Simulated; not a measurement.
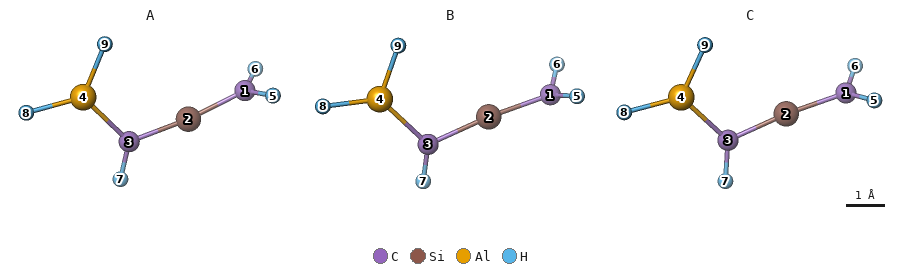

3 geometries from one relaxation of C2H5AlSi, in shuffled order. Style: ball-and-stick. Shown at a tilt.

Method: RKS PBE0-D4/def2-TZVP. Set-up: force threshold 0.005 eV/Å; at most 200 steps.

> Order the frames from highest to lowest energy.

B, C, A. They are steps 0, 2, 15, at +0.305 eV, +0.091 eV relative to the last. The largest moves after the best rigid fit, 0.21 Å, are those of C1 and H8. Largest moves by element: H 0.21 Å, C 0.21 Å, Al 0.10 Å, Si 0.08 Å. Among the contacts that change: Si2–C3 1.777 → 1.695 Å, C1–Si2 1.759 → 1.685 Å, C3–Al4 1.940 → 1.905 Å, Al4–H8 1.563 → 1.586 Å. Among the angles between lasting bonds that change: H8–Al4–H9 111.1° → 122.3°, C3–Al4–H8 131.1° → 121.4°, Al4–C3–H7 130.9° → 125.7°. Over 12 accepted moves (15 points after the start) the energy falls by 0.305 eV. The largest force component goes from 1.5 to 0.00098 eV/Å. The line search rejected the trial steps at points 3, 7, 8 of the run, counted from 0. The run took 62 s on 2 threads of Arm Neoverse V2 (shared host).
